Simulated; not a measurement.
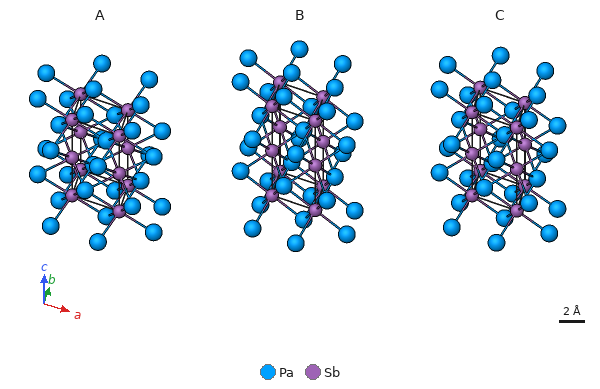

3 geometries from one relaxation of a crystal of PaSb (built on the antiNiAs type) (coarse preliminary run), in shuffled order. Style: ball-and-stick. Shown: the cell of the calculation, from a free direction.

The calculation used an electronic-structure code, DFT PBE, scalar-relativistic, plane waves, PAW. (plane-wave cutoff 420 eV; k-point mesh 4 × 4 × 4; occupations gaussian; smearing width 0.05 eV; collinear spin; cell relaxed at fixed volume; force threshold 0.04 eV/Å; at most 40 steps)

Put them in the order of the run, from the start to the converged end.

Answer. A, C, B. They are steps 0, 2, 8, at +0.496 eV per cell of the calculation, +0.144 eV per cell of the calculation relative to the last. After 7 accepted moves (8 points after the start) the energy has fallen by 0.496 eV per cell of the calculation. Largest force component: 0.0056 eV/Å at the start, 0.00088 eV/Å at the end. The pressure goes from −10.29 to −10.16 GPa. The SCF was repeated once at an unchanged geometry on a basis and grid sized afresh for the cell, which shifted the energy by 16.4 meV per cell of the calculation at most. The largest moves relative to the cell, 0.009 Å, are those of Pa atoms. Sb stays in place. The drawn cell changes at constant volume: a 4.991 → 4.580 Å (−8.2 %), b 4.991 → 4.620 Å (−7.4 %), c 6.957 → 8.214 Å (+18.1 %), γ 120.0° → 120.3°. Near-neighbour distances that change, for instance: Pa–Sb 3.366 → 3.349 Å. Bond angles that change, for instance: Sb–Pa–Sb 62.2° → 75.6°, Sb–Pa–Sb 62.2° → 75.4°, Pa–Sb–Pa 95.7° → 86.2°. The space group (tolerance 0.01 Å) goes from P6_3/mmc (No. 194) to Cmcm (No. 63). The run may lie on a higher electronic state than the lowest, so the end point isn't shown to be the ground-state structure.

The PBE fixed-volume relaxation behind this (4 atoms in its input) took 6.1 min of wall time on 2 threads of Arm Neoverse N1, with a peak memory of 0.92 GiB. Command: `dft run input.yaml --threads 2 --pin off --max-ram 3072MiB --backend cpu --events-out ev --progress --plain --runs-dir out`. The host was shared, and the program was a development build.
